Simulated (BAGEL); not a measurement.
**HF/STO-3G (density fitting with qzvpp-jkfit) run of F2 (fluorine)**

Aim: the electronic atomisation energy of F2 (fluorine) at HF/STO-3G (density fitting with qzvpp-jkfit), from 2 runs. 

Program for the calculation: BAGEL 1.2.2.

9 further runs of the same task are left out: 9 set aside as unsound or not needed.

## 1. The system as given

F2: 2 atoms, total charge 0, spin state singlet. SMILES: `FF`. Geometry: relaxed at PBE0-D4/def2-TZVP.

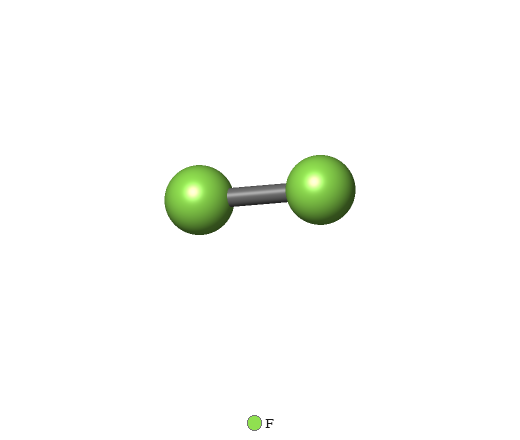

The structure, seen from a chosen angle (fluorine green).

## 2. The energy at HF/STO-3G (density fitting with qzvpp-jkfit)

job.json

```json
{ "bagel": [

{
  "title": "molecule",
  "basis": "sto-3g",
  "df_basis": "qzvpp-jkfit",
  "angstrom": true,
  "geometry": [
    { "atom": "F", "xyz": [      -0.583900,       0.212400,      -0.295000 ] },
    { "atom": "F", "xyz": [       0.583900,      -0.212400,       0.295000 ] }
  ]
},

{
  "title": "hf"
},

{
  "title": "print",
  "file": "orbitals.molden",
  "orbitals": true
}

]}
```

Started as:

```bash
$ BAGEL_NUM_THREADS=1 BAGEL job.json > job.out
```

What it wrote:

```text
* using 1 threads per process

  ===============================================================
  ===============================================================

  *** Geometry ***

  { "atom" : "F", "xyz" : [     -1.103411,      0.401378,     -0.557469 ] },
  { "atom" : "F", "xyz" : [      1.103411,     -0.401378,      0.557469 ] },

  Number of auxiliary basis functions:      154

  Since a DF basis is specified, we compute 2- and 3-index integrals:
    o Being stored without compression. Storage requirement is 0.000 GB

  Number of basis functions:       10
  Number of electrons      :       18

    * METHOD: MOLECULE                             0.02

  *** RHF ***

  === Nuclear Repulsion ===
    31.1594507482

      * DIIS with orbital gradients will be used.

  === RHF iteration (sto-3g) ===
      0       -195.97078216          0.01500213           0.00
      1       -195.97557514          0.00267405           0.00
      2       -195.97579879          0.00022387           0.00
      3       -195.97580028          0.00000014           0.00
      4       -195.97580028          0.00000000           0.00
    * SCF iteration converged.

    * Permanent dipole moment:
           (    0.000000,    -0.000000,     0.000000) a.u.

    * METHOD: HF                                   0.01

    * METHOD: PRINT                                0.00

  ===============================================================
```

Run time: 0.16 s. Hardware: 1 thread of Arm Neoverse V2, shared host.

## 3. The F atom, same level

hf.json

```json
{ "bagel" : [

{
  "title" : "molecule",
  "basis" : "sto-3g",
  "df_basis" : "qzvpp-jkfit",
  "angstrom" : true,
  "geometry" : [
    { "atom" : "F", "xyz" : [       0.000000,       0.000000,       0.000000 ] }
  ]
},

{
  "title" : "uhf",
  "nopen" : 1
},

{
  "title" : "print",
  "file" : "orbitals.molden",
  "orbitals" : true
}

]}
```

Run the same way, it converges to -97.98659 Eh (log not shown).

## 4. Results

At HF/STO-3G (density fitting with qzvpp-jkfit):

| quantity | value |
| --- | --- |
| molecule: total energy | -195.97580 Eh |
| molecule: dipole moment | 0.00 D |
| molecule: HOMO energy | -12.63 eV |
| molecule: LUMO energy | 10.38 eV |
| molecule: HOMO–LUMO gap | 23.01 eV |
| F atom: total energy | -97.98659 Eh |
| F atom: dipole moment | 0.00 D |
| F atom: ⟨S²⟩ | 0.750 |
| electronic atomisation energy | 0.071 eV |

Taking the molecule apart into free atoms costs 0.07 eV (1.6 kcal/mol), before zero-point energy and without spin-orbit coupling. Hartree–Fock lacks the correlation of the bonding pairs, which as a rule makes this value much too low; in minimal bases other errors can mask that. In a minimal basis such a difference can be off by several eV, whatever the method.
